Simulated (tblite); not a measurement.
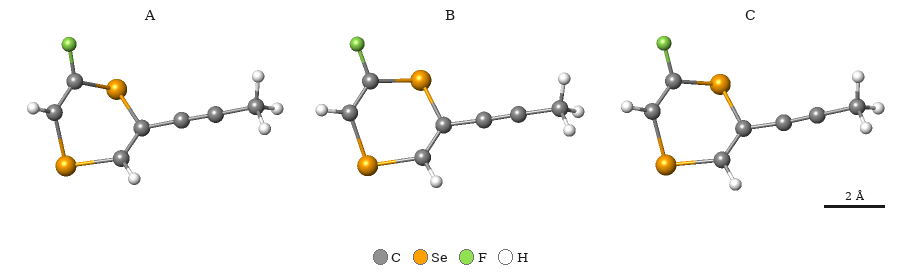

3 geometries from one relaxation of C7H5FSe2, in shuffled order. Style: ball-and-stick. Shown face on.

These are results of GFN2-xTB geometry optimisation, gas phase in tblite, not measurements. 

**Put them in the order of the run, from the start to the converged end.**

A, C, B. They are steps 0, 29, 81, at +6.07 kcal/mol, +0.43 kcal/mol relative to the last. After 81 geometry steps the energy has fallen by 6.07 kcal/mol. The largest moves after the best rigid fit, 0.55 Å, are those of Se and H atoms. Largest moves by element: Se 0.55 Å, H 0.55 Å, F 0.47 Å, C 0.28 Å. Among the contacts that change: Se–Se 3.297 → 3.505 Å, C–Se 1.931 → 1.893 Å, C–Se 1.942 → 1.906 Å, C–C 1.431 → 1.404 Å. Bond angles that change, for instance: C–Se–C 89.9° → 98.3°, F–C–Se 119.0° → 111.8°, C–C–Se 120.1° → 127.2°.

Run time: the GFN2-xTB geometry optimisation behind this (15 atoms in its input) took 3.7 s on one thread of Intel Xeon at 2.5 GHz, with a peak memory of 0.18 GiB. The host was shared, so the time is rough.
